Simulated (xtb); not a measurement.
# Frequency calculation of C3H8AlAs (part 2 of 2)

C3H8AlAs; GFN2-xTB (xtb 6.7.1). The geometry was optimised with GFN2-xTB.

Geometry of the input (Å):
```
C  -1.1201  1.6660  0.4810
C  -0.1467  0.7556  0.4081
C  -0.4445  -0.7099  0.6695
As 0.4850  -1.6958  -0.7678
Al 1.6805  0.7330  -0.3831
H  -2.1413  1.4189  0.7516
H  -0.9263  2.7103  0.2841
H  -1.5166  -0.9312  0.7322
H  0.0190  -1.0098  1.6198
H  -0.5050  -1.3401  -1.8380
H  -0.2111  -3.0255  -0.5629
H  1.9389  1.2478  -1.8289
H  2.8882  0.1807  0.4343
```

## The program's output, continued
```
 ---------------------------------------------------------------------------
     #   Z sym  total        # sym  WBO       # sym  WBO       # sym  WBO
 ---------------------------------------------------------------------------
     1   6 c    3.993 --     2 c    1.866     6 h    0.967     7 h    0.964
                             5 al   0.124
     2   6 c    3.897 --     1 c    1.866     3 c    0.987     5 al   0.939
     3   6 c    3.992 --     4 as   1.052     2 c    0.987     8 h    0.943
                             9 h    0.927
     4  33 as   3.281 --     3 c    1.052    10 h    0.955    11 h    0.911
                             5 al   0.176
     5  13 al   3.141 --     2 c    0.939    13 h    0.864    12 h    0.863
                             4 as   0.176     1 c    0.124
Molecule has no symmetry elements
It seems to be the C1 point group
     6   1 h    0.999 --     1 c    0.967
     7   1 h    0.999 --     1 c    0.964
     8   1 h    0.998 --     3 c    0.943
     9   1 h    0.997 --     3 c    0.927
    10   1 h    0.999 --     4 as   0.955
    11   1 h    1.000 --     4 as   0.911
    12   1 h    0.974 --     5 al   0.863
    13   1 h    0.974 --     5 al   0.864
 ---------------------------------------------------------------------------

Topologies differ in total number of bonds
Writing topology from bond orders to xtbtopo.mol

molecular dipole:
                 x           y           z       tot (Debye)
 q only:       -0.194      -0.338       0.129
   full:       -0.701      -0.206       0.348       2.057
molecular quadrupole (traceless):
                xx          xy          yy          xz          yz          zz
 q only:       -2.222      -0.389       2.944       0.262       1.010      -0.723
  q+dip:       -0.525       0.107       1.414       0.503      -1.052      -0.889
   full:       -3.577       2.126       5.039       1.330       1.002      -1.462

           -------------------------------------------------
          |               Frequency Printout                |
           -------------------------------------------------
 projected vibrational frequencies (cm⁻¹)
eigval :       -0.00    -0.00    -0.00     0.00     0.00     0.00
eigval :       32.75   106.55   125.24   156.06   234.14   259.10
eigval :      310.53   453.91   515.86   555.81   584.32   657.13
eigval :      660.47   720.48   747.74   861.28   902.12   930.26
eigval :      985.37  1047.17  1128.04  1159.78  1409.34  1423.40
eigval :     1632.25  1711.38  1726.06  1825.49  1927.69  2863.69
eigval :     2890.14  3008.54  3068.60
 reduced masses (amu)
   1: 61.57   2: 25.92   3: 28.25   4: 25.40   5: 23.34   6: 56.97   7: 13.94   8: 10.84
   9: 27.08  10: 13.48  11: 10.04  12: 15.26  13: 11.17  14:  6.32  15: 16.03  16:  5.98
  17:  7.02  18:  3.67  19:  1.94  20:  7.46  21:  4.04  22:  5.16  23:  3.76  24:  7.07
  25:  2.05  26:  2.84  27:  6.28  28:  4.91  29:  2.15  30:  2.11  31: 11.17  32:  1.82
  33:  2.10  34:  1.91  35:  1.91  36:  1.89  37:  1.59  38:  1.68  39:  1.88
 IR intensities (km·mol⁻¹)
   1:  0.02   2:  0.40   3:  0.21   4:  1.44   5:  0.09   6:  0.30   7:  0.94   8:  0.69
   9:  2.45  10:  3.60  11:  7.08  12:  0.88  13:  1.23  14: 91.70  15:147.30  16:380.60
  17:  3.17  18:  7.71  19:  3.62  20: 32.96  21:392.35  22: 81.11  23: 21.10  24:  9.40
  25:196.34  26:  1.25  27:  9.41  28:  7.11  29:  0.27  30:  1.42  31:  4.95  32:224.54
  33:301.83  34:867.49  35:661.12  36: 38.21  37: 36.91  38: 52.33  39: 28.34
 Raman intensities (Ä⁴*amu⁻¹)
   1:  0.00   2:  0.00   3:  0.00   4:  0.00   5:  0.00   6:  0.00   7:  0.00   8:  0.00
   9:  0.00  10:  0.00  11:  0.00  12:  0.00  13:  0.00  14:  0.00  15:  0.00  16:  0.00
  17:  0.00  18:  0.00  19:  0.00  20:  0.00  21:  0.00  22:  0.00  23:  0.00  24:  0.00
  25:  0.00  26:  0.00  27:  0.00  28:  0.00  29:  0.00  30:  0.00  31:  0.00  32:  0.00
  33:  0.00  34:  0.00  35:  0.00  36:  0.00  37:  0.00  38:  0.00  39:  0.00
 output can be read by thermo (or use thermo option).
 writing <g98.out> molden fake output.
 recommended (thermochemical) frequency scaling factor: 1.0
           -------------------------------------------------
          |             Thermodynamic Functions             |
           -------------------------------------------------

c1  symmetry found (for desy threshold:  0.10E+00) used in thermo

          ...................................................
          :                      SETUP                      :
          :.................................................:
          :  # frequencies                          33      :
          :  # imaginary freq.                       0      :
          :  linear?                             false      :
          :  only rotor calc.                    false      :
          :  symmetry                               c1      :
          :  rotational number                       1      :
          :  scaling factor                  1.0000000      :
          :  rotor cutoff                   50.0000000 cm⁻¹ :
          :  imag. cutoff                  -20.0000000 cm⁻¹ :
          :.................................................:

    mode    ω/cm⁻¹     T·S(HO)/kcal·mol⁻¹    T·S(FR)/kcal·mol⁻¹   T·S(vib)
   ------------------------------------------------------------------------
       1     32.75    -1.68613 ( 15.55%)    -1.18131 ( 84.45%)    -1.25981
       2    106.55    -0.99308 ( 95.38%)    -0.83224 (  4.62%)    -0.98564
       3    125.24    -0.89976 ( 97.52%)    -0.78438 (  2.48%)    -0.89690
       4    156.06    -0.77430 ( 98.96%)    -0.71925 (  1.04%)    -0.77373
       5    234.14    -0.55068 ( 99.79%)    -0.59911 (  0.21%)    -0.55078
       6    259.10    -0.49726 ( 99.86%)    -0.56911 (  0.14%)    -0.49736
   ------------------------------------------------------------------------

   temp. (K)  partition function   enthalpy   heat capacity  entropy
                                   cal/mol     cal/K/mol   cal/K/mol   J/K/mol
 298.15  VIB   327.                 3696.690     23.215     22.439
         ROT  0.297E+06              888.752      2.981     28.025
         INT  0.972E+08             4585.442     26.196     50.464
         TR   0.171E+28             1481.254      4.968     40.827
         TOT                        6066.6960    31.1644    91.2913   381.9626

       T/K    H(0)-H(T)+PV         H(T)/Eh          T*S/Eh         G(T)/Eh
   ------------------------------------------------------------------------
    298.15    0.966790E-02    0.930959E-01    0.433754E-01    0.497205E-01
   ------------------------------------------------------------------------

         :::::::::::::::::::::::::::::::::::::::::::::::::::::
         ::                  THERMODYNAMIC                  ::
         :::::::::::::::::::::::::::::::::::::::::::::::::::::
         :: total free energy         -13.825722425075 Eh   ::
         ::.................................................::
         :: total energy              -13.875442942667 Eh   ::
         :: zero point energy           0.083428043131 Eh   ::
         :: G(RRHO) w/o ZPVE           -0.033707525539 Eh   ::
         :: G(RRHO) contrib.            0.049720517592 Eh   ::
         :::::::::::::::::::::::::::::::::::::::::::::::::::::

           -------------------------------------------------
          | TOTAL ENERGY              -13.875442942667 Eh   |
          | TOTAL ENTHALPY            -13.782347004117 Eh   |
          | TOTAL FREE ENERGY         -13.825722425075 Eh   |
          | GRADIENT NORM               0.000147616550 Eh/α |
          | HOMO-LUMO GAP               3.912221424306 eV   |
           -------------------------------------------------

------------------------------------------------------------------------
------------------------------------------------------------------------
 total:
 *  cpu-time:     0 d,  0 h,  0 min,  0.523 sec
 * ratio c/w:     0.999 speedup
 SCF:
 *  cpu-time:     0 d,  0 h,  0 min,  0.010 sec
 * ratio c/w:     1.000 speedup
 analytical hessian:
 *  cpu-time:     0 d,  0 h,  0 min,  0.503 sec
 * ratio c/w:     0.999 speedup
```

## File vibspectrum
```
$vibrational spectrum
#  mode     symmetry     wave number   IR intensity    selection rules
#                         cm**(-1)      (km*mol⁻¹)        IR
     1                      -0.00         0.00000          -
     2                      -0.00         0.00000          -
     3                      -0.00         0.00000          -
     4                       0.00         0.00000          -
     5                       0.00         0.00000          -
     6                       0.00         0.00000          -
     7        a             32.75         0.93788         YES
     8        a            106.55         0.69215         YES
     9        a            125.24         2.45484         YES
    10        a            156.06         3.59518         YES
    11        a            234.14         7.07966         YES
    12        a            259.10         0.87745         YES
    13        a            310.53         1.23089         YES
    14        a            453.91        91.70309         YES
    15        a            515.86       147.29530         YES
    16        a            555.81       380.60102         YES
    17        a            584.32         3.17157         YES
    18        a            657.13         7.70978         YES
    19        a            660.47         3.62471         YES
    20        a            720.48        32.95751         YES
    21        a            747.74       392.34852         YES
    22        a            861.28        81.11429         YES
    23        a            902.12        21.09599         YES
    24        a            930.26         9.40300         YES
    25        a            985.37       196.33845         YES
    26        a           1047.17         1.25468         YES
    27        a           1128.04         9.40802         YES
    28        a           1159.78         7.11119         YES
    29        a           1409.34         0.27253         YES
    30        a           1423.40         1.41893         YES
    31        a           1632.25         4.95104         YES
    32        a           1711.38       224.53537         YES
    33        a           1726.06       301.82704         YES
    34        a           1825.49       867.49431         YES
    35        a           1927.69       661.11620         YES
    36        a           2863.69        38.20920         YES
    37        a           2890.14        36.91398         YES
    38        a           3008.54        52.32813         YES
    39        a           3068.60        28.33636         YES
$end
```

## Standard error
```
normal termination of xtb
```

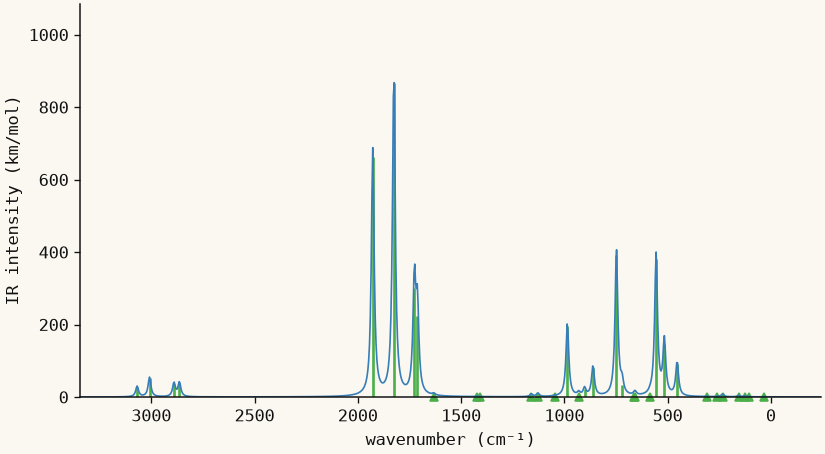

Fig. 1: Harmonic infrared spectrum, unscaled: sticks (degenerate modes added up, dark ones marked on the axis) with a Lorentzian envelope of 16 cm⁻¹ full width, scaled to the tallest stick. 33 modes from 33 to 3069 cm⁻¹, none imaginary. The strongest line is at 1825 cm⁻¹ (867 km/mol).

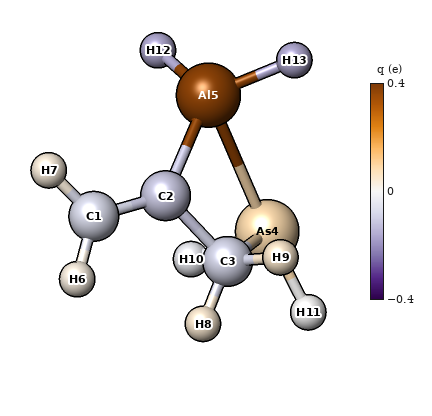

Fig. 2: Mulliken charges, as the colour of each atom (ball-and-stick view, seen at a tilt; atoms are numbered from 1 in the order of the input). By element: C −0.11 to −0.07, As +0.09, Al +0.38 and H −0.16 to +0.05 e.

## Summary

| quantity | value |
| --- | --- |
| outcome | converged |
| electrons treated | 28 |
| total energy | −13.875443 hartree |
| dispersion energy | −0.009663 hartree |
| basis functions | 40 |
| HOMO | −10.25 eV |
| LUMO | −6.33 eV |
| zero-point energy | 0.083428 hartree |
| dipole moment | 2.06 D |
| wavenumbers, lowest and highest | 33 and 3069 cm⁻¹ |
| wall time | 0.56 s |
| peak memory | 0.071 GiB |

## Remarks

Settings noted for this run: method = gfn2-xtb; task = frequencies; x = {"hess_step": 0.001}; geo = {"prev": "A"}.

Hardware used: one thread of Intel Xeon at 2.7 GHz. The host was shared with other jobs.
